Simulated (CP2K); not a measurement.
# C2H5Al (SMILES C=[CH][AlH2]): PW91-D4/DZVP-MOLOPT-PBE-GTH (core potential, electric field (0, 0, -0.01) a.u., ngrids 4)

What is the energy difference between two shapes of C2H5Al at PW91-D4/DZVP-MOLOPT-PBE-GTH (core potential, electric field (0, 0, -0.01) a.u., ngrids 4)? 

The results are computed with CP2K 2026.2.

4 further runs of the same task are left out: 4 set aside as unsound or not needed. Runs told in other sessions of the task aren't counted.

### Step 1. The structure to begin with

The species is C2H5Al (8 atoms), meant as a singlet with charge 0. As SMILES, `C=[CH][AlH2]`. The shape is that of a PBE0-D4/def2-TZVP optimisation.

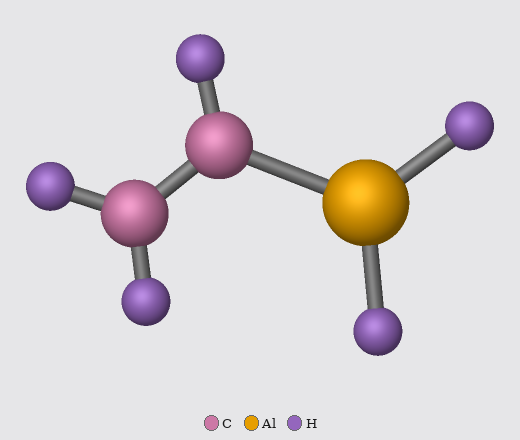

The structure, seen from a chosen angle (carbon pink, aluminium amber, hydrogen purple).

### Step 2. Energy and forces at PW91-D4/DZVP-MOLOPT-PBE-GTH (core potential, electric field (0, 0, -0.01) a.u., ngrids 4)

cp2k_ase.py

```python
import numpy as np
from ase import Atoms
from ase.calculators.cp2k import CP2K

atoms = Atoms(['C', 'C', 'Al', 'H', 'H', 'H', 'H', 'H'],
              positions=[(-1.029900, 0.829200, -0.357000),
                         (0.199000, 0.651000, 0.138100),
                         (0.930800, -1.139300, 0.262000),
                         (-1.636900, -0.008600, -0.695500),
                         (-1.495000, 1.809300, -0.451900),
                         (0.735600, 1.546100, 0.452700),
                         (2.384000, -1.417900, 0.837700),
                         (0.004400, -2.327000, -0.241900)])
atoms.set_cell([11.1, 11.1, 11.1])
atoms.center()
template = """
&FORCE_EVAL
 METHOD Quickstep
 &DFT
  BASIS_SET_FILE_NAME BASIS_MOLOPT_UZH
  POTENTIAL_FILE_NAME POTENTIAL_UZH
  CHARGE 0
  MULTIPLICITY 1
  &QS
   METHOD GPW
   EPS_DEFAULT 1.0E-10
  &END QS
  &MGRID
   CUTOFF 280
   REL_CUTOFF 40
   NGRIDS 4
  &END MGRID
  &POISSON
   PERIODIC NONE
   POISSON_SOLVER WAVELET
  &END POISSON
  &SCF
   SCF_GUESS ATOMIC
   EPS_SCF 1.0E-07
   MAX_SCF 80
   ADDED_MOS 5
   &DIAGONALIZATION
    ALGORITHM STANDARD
   &END DIAGONALIZATION
   &MIXING
    METHOD BROYDEN_MIXING
    ALPHA 0.2
    NBUFFER 8
   &END MIXING
  &END SCF
  &XC
   &XC_FUNCTIONAL
    &GGA_X_PW91
    &END GGA_X_PW91
    &GGA_C_PW91
    &END GGA_C_PW91
   &END XC_FUNCTIONAL
   &VDW_POTENTIAL
    POTENTIAL_TYPE PAIR_POTENTIAL
    &PAIR_POTENTIAL
     TYPE DFTD4
     REFERENCE_FUNCTIONAL PW91
    &END PAIR_POTENTIAL
   &END VDW_POTENTIAL
  &END XC
  &EXTERNAL_POTENTIAL
   FUNCTION A*(Z-B)
   PARAMETERS A B
   VALUES 0.01 5.55
   UNITS hartree*bohr^-1 angstrom
  &END EXTERNAL_POTENTIAL
  &PRINT
   &MOMENTS
    PERIODIC F
    REFERENCE COM
    MAX_MOMENT 1
   &END MOMENTS
   &MO ON
    ENERGIES T
    OCCUPATION_NUMBERS T
    NDIGITS 6
    &EACH
     QS_SCF 0
    &END EACH
    ADD_LAST NUMERIC
   &END MO
   &HIRSHFELD OFF
   &END HIRSHFELD
  &END PRINT
 &END DFT
 &SUBSYS
  &KIND C
   BASIS_SET DZVP-MOLOPT-PBE-GTH-q4
   POTENTIAL GTH-PBE-q4
  &END KIND
  &KIND Al
   BASIS_SET DZVP-MOLOPT-PBE-GTH-q3
   POTENTIAL GTH-PBE-q3
  &END KIND
  &KIND H
   BASIS_SET DZVP-MOLOPT-PBE-GTH-q1
   POTENTIAL GTH-PBE-q1
  &END KIND
 &END SUBSYS
&END FORCE_EVAL
"""
cp2k = CP2K(command="cp2k.psmp -s", label="run", inp=template, basis_set=None, basis_set_file=None, potential_file=None, pseudo_potential=None, xc=None, cutoff=None, max_scf=None, charge=None, uks=False,
            force_eval_method=None, print_level="LOW", poisson_solver=None, stress_tensor=False)
atoms.calc = cp2k
e = atoms.get_potential_energy()
f = atoms.get_forces()
print(f"energy = {e:.6f} eV")
print("forces (eV/angstrom):")
for s, v in zip(atoms.get_chemical_symbols(), f):
    print(f"{s:2s} {v[0]:10.5f} {v[1]:10.5f} {v[2]:10.5f}")
```

Command:

```sh
$ OMP_NUM_THREADS=1 python cp2k_ase.py
```

The program printed:

```text
energy = -445.025981 eV
forces (eV/angstrom):
C    -0.50783    0.11324   -0.15381
C     0.54690   -0.23378    0.47725
Al   -0.03172    0.03900   -0.46818
H    -0.10086   -0.11413   -0.10327
H    -0.05582    0.15387   -0.09584
H     0.13346    0.19552    0.01653
H     0.02380   -0.01032    0.17719
H     0.00604   -0.01366    0.15466
```

run.out, shortened:

```text
CP2K| version string:                                       CP2K version 2026.2
[...]
 GLOBAL| Method name                                                        CP2K
[...]
 GLOBAL| Run type                                                   ENERGY_FORCE
[...]
                             - Atoms:                                          8
[...]
                             - Spherical basis functions:                     64
[...]
 Number of electrons:                                                         16
[...]
     1 NoMix/Diag. 0.20E+00    2.4     1.56152162       -15.8239985449 -1.58E+01
[...]
    31 Broy./Diag. 0.20E+00    2.2     0.00000005       -16.3544044386  1.68E-07
  *** SCF run converged in    31 steps ***
[...]
  Overlap energy of the core charge distribution:               0.00000182379787
  Self energy of the core charge distribution:                -39.33672297049671
  Core Hamiltonian energy:                                     11.90610169403966
  Hartree energy:                                              17.07239357355630
  Exchange-correlation energy:                                 -5.98893264279113
  Dispersion energy:                                           -0.00351192130045
  Total energy:                                               -16.35440443858413
[...]
  Dipole moment [Debye]
    X= -0.6885416E+00 Y=  0.8441219E+00 Z= -0.9491321E+00  Total=      1.4448124
 ENERGY| Total FORCE_EVAL ( QS ) energy [hartree]            -16.354404602732654
[...]
```

Wall time 71 s (1 thread of Intel Xeon Platinum 8488C (Sapphire Rapids), shared host); peak memory 1.3 GiB.

### Step 3. The distorted shape

cp2k_ase.py

```python
import numpy as np
from ase import Atoms
from ase.calculators.cp2k import CP2K

atoms = Atoms(['C', 'C', 'Al', 'H', 'H', 'H', 'H', 'H'],
              positions=[(-1.103530, 0.871252, -0.346563),
                         (0.140804, 0.628760, 0.189874),
                         (0.954054, -1.175820, 0.183829),
                         (-1.649971, 0.071846, -0.657397),
                         (-1.416068, 1.803604, -0.476378),
                         (0.596044, 1.485189, 0.514455),
                         (2.353217, -1.471968, 0.867579),
                         (0.018313, -2.245075, -0.252562)])
atoms.set_cell([11.0, 11.0, 11.0])
atoms.center()
cp2k_input = """
&FORCE_EVAL
  METHOD QS
  &DFT
    BASIS_SET_FILE_NAME BASIS_MOLOPT_UZH
    POTENTIAL_FILE_NAME POTENTIAL_UZH
    CHARGE 0
    MULTIPLICITY 1
    ! Quickstep
    &QS
      METHOD GPW
      EPS_DEFAULT 1.0E-10
    &END QS
    &MGRID
      CUTOFF 280
      REL_CUTOFF 40
      NGRIDS 4
    &END MGRID
    ! isolated system
    &POISSON
      PERIODIC NONE
      POISSON_SOLVER WAVELET
    &END POISSON
    ! SCF settings
    &SCF
      SCF_GUESS ATOMIC
      EPS_SCF 1.0E-07
      MAX_SCF 80
      ADDED_MOS 5
      &DIAGONALIZATION
        ALGORITHM STANDARD
      &END DIAGONALIZATION
      &MIXING
        METHOD BROYDEN_MIXING
        ALPHA 0.2
        NBUFFER 8
      &END MIXING
    &END SCF
    ! functional
    &XC
      &XC_FUNCTIONAL
        &GGA_X_PW91
        &END GGA_X_PW91
        &GGA_C_PW91
        &END GGA_C_PW91
      &END XC_FUNCTIONAL
      &VDW_POTENTIAL
        POTENTIAL_TYPE PAIR_POTENTIAL
        &PAIR_POTENTIAL
          TYPE DFTD4
          REFERENCE_FUNCTIONAL PW91
        &END PAIR_POTENTIAL
      &END VDW_POTENTIAL
    &END XC
    &EXTERNAL_POTENTIAL
      FUNCTION A*(Z-B)
      PARAMETERS A B
      VALUES 0.01 5.5
      UNITS hartree*bohr^-1 angstrom
    &END EXTERNAL_POTENTIAL
    &PRINT
      &MOMENTS
        PERIODIC F
        REFERENCE COM
        MAX_MOMENT 1
      &END MOMENTS
      &MO ON
        ENERGIES T
        OCCUPATION_NUMBERS T
        NDIGITS 6
        &EACH
          QS_SCF 0
        &END EACH
        ADD_LAST NUMERIC
      &END MO
      &HIRSHFELD OFF
      &END HIRSHFELD
    &END PRINT
  &END DFT
  ! atoms, cell and kinds
  &SUBSYS
    &KIND C
      BASIS_SET DZVP-MOLOPT-PBE-GTH-q4
      POTENTIAL GTH-PBE-q4
    &END KIND
    &KIND Al
      BASIS_SET DZVP-MOLOPT-PBE-GTH-q3
      POTENTIAL GTH-PBE-q3
    &END KIND
    &KIND H
      BASIS_SET DZVP-MOLOPT-PBE-GTH-q1
      POTENTIAL GTH-PBE-q1
    &END KIND
  &END SUBSYS
&END FORCE_EVAL
"""
calc = CP2K(command="cp2k.psmp -s", label="calc", inp=cp2k_input, basis_set=None, basis_set_file=None, potential_file=None, pseudo_potential=None, xc=None, cutoff=None, max_scf=None, charge=None, uks=False,
            force_eval_method=None, print_level="LOW", poisson_solver=None, stress_tensor=False)
atoms.calc = calc
print("E / eV:", round(atoms.get_potential_energy(), 6))
forces = atoms.get_forces()
print(np.array2string(forces, precision=5, suppress_small=True))
print("largest force / (eV/A): %.4f" % np.linalg.norm(forces, axis=1).max())
```

Command:

```sh
$ OMP_NUM_THREADS=1 python cp2k_ase.py
```

The program printed:

```text
E / eV: -444.469356
[[ 4.36769 -2.50293  1.84884]
 [-1.87977 -2.32489 -1.02222]
 [ 0.22754  1.6693   0.48031]
 [-1.9424  -2.15993 -1.20345]
 [-1.74041  4.08797 -0.50319]
 [ 1.69669  2.40963  0.85732]
 [ 0.11558  0.00817  0.01059]
 [-0.8273  -1.22521 -0.46513]]
largest force / (eV/A): 5.3628
```

calc.out, shortened:

```text
CP2K| version string:                                       CP2K version 2026.2
[...]
 GLOBAL| Method name                                                        CP2K
[...]
 GLOBAL| Run type                                                   ENERGY_FORCE
[...]
                             - Atoms:                                          8
[...]
                             - Spherical basis functions:                     64
[...]
 Number of electrons:                                                         16
[...]
     1 NoMix/Diag. 0.20E+00    2.3     1.58089690       -15.8019730317 -1.58E+01
[...]
    31 Broy./Diag. 0.20E+00    2.0     0.00000009       -16.3339490266  9.74E-08
  *** SCF run converged in    31 steps ***
[...]
  Overlap energy of the core charge distribution:               0.00000846050293
  Self energy of the core charge distribution:                -39.33672297049671
  Core Hamiltonian energy:                                     12.12094854931990
  Hartree energy:                                              16.95460526514645
  Exchange-correlation energy:                                 -6.06371060725789
  Dispersion energy:                                           -0.00349820940040
  Total energy:                                               -16.33394902664088
[...]
  Dipole moment [Debye]
    X= -0.3836874E+00 Y=  0.6685289E+00 Z= -0.1418201E+01  Total=      1.6141375
 ENERGY| Total FORCE_EVAL ( QS ) energy [hartree]            -16.333948994158149
[...]
```

Run time: 68 s. Hardware: 1 thread of Intel Xeon Platinum 8488C (Sapphire Rapids), shared host; peak memory 1.3 GiB.

### Step 4. Results

At PW91-D4/DZVP-MOLOPT-PBE-GTH (core potential, electric field (0, 0, -0.01) a.u., ngrids 4):

| quantity | value |
| --- | --- |
| first shape: total energy | -16.35440 Eh |
| first shape: dipole moment | 1.44 D |
| first shape: HOMO–LUMO gap | 4.34 eV |
| first shape: dispersion energy | -9.22 kJ/mol |
| distorted shape: total energy | -16.33395 Eh |
| distorted shape: dipole moment | 1.61 D |
| distorted shape: HOMO–LUMO gap | 4.09 eV |
| distorted shape: dispersion energy | -9.18 kJ/mol |
| energy change with the atoms displaced | 0.557 eV |

**Reading.** With the atoms displaced the energy rises by 0.56 eV (12.8 kcal/mol). The first shape isn't relaxed at this level, so the change isn't measured from a minimum.
